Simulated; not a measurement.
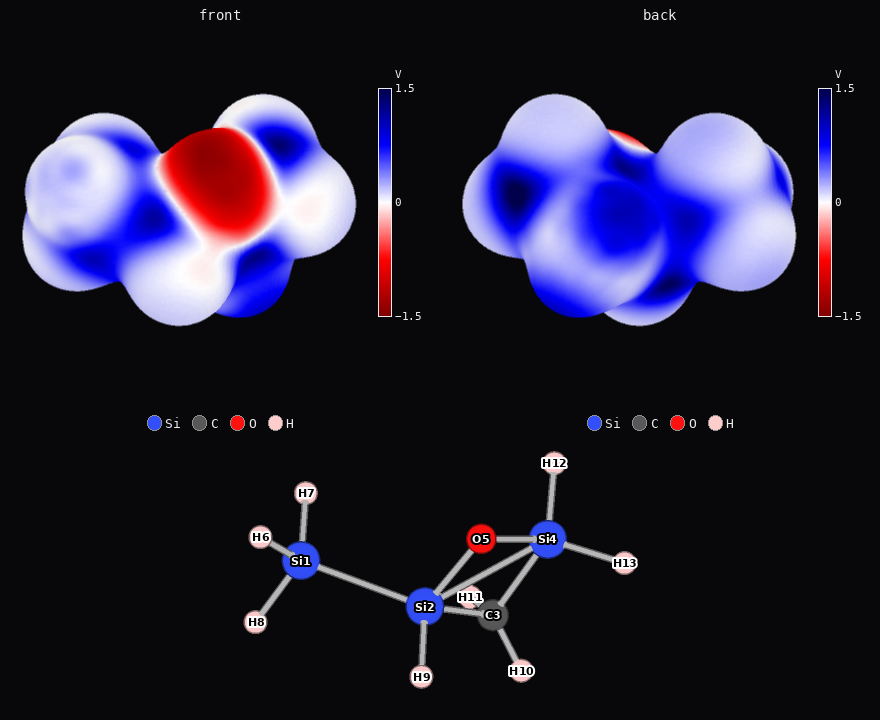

*CH8OSi3. The molecular electrostatic potential painted on the density surface at 0.002 e/bohr³, seen from the front and from behind; the colour scale runs from red (negative) to blue (positive). The bare structure is drawn below in the same view.*

Geometry: PBE0-D4/def2-TZVP.

All numbers below come from RKS PBE0-D4/def2-TZVPP.

```xyz
13

Si   -2.3526    0.0113   -0.0542
Si   -0.1737    0.2447    0.7712
C     1.1098   -0.9913    0.1287
Si    1.8797    0.5720   -0.5926
O     0.6526    1.5174    0.0438
H    -3.1712    1.2201    0.2309
H    -2.3130   -0.2095   -1.5257
H    -3.0013   -1.1668    0.5856
H    -0.1827    0.3917    2.2539
H     1.6932   -1.5018    0.8951
H     0.7511   -1.7180   -0.6003
H     1.9203    0.6457   -2.0755
H     3.2083    0.9499   -0.0461
```

**Describe the electrostatic potential map.**

The most negative region (about −1.4 V) lies over O5, the most positive (about +1.4 V) over Si2 and Si4. O5 is a likely acceptor of a hydrogen bond.

Run time: the PBE0-D4/def2-TZVPP single point behind this (13 atoms in its input) took 4.8 s of wall time on 4 threads of Arm Neoverse V2. The command was `dft run in.yaml --threads 4 --pin off --events-out ev --progress --plain --max-ram 10444MiB`. The host was shared with other jobs. The program was a development build.
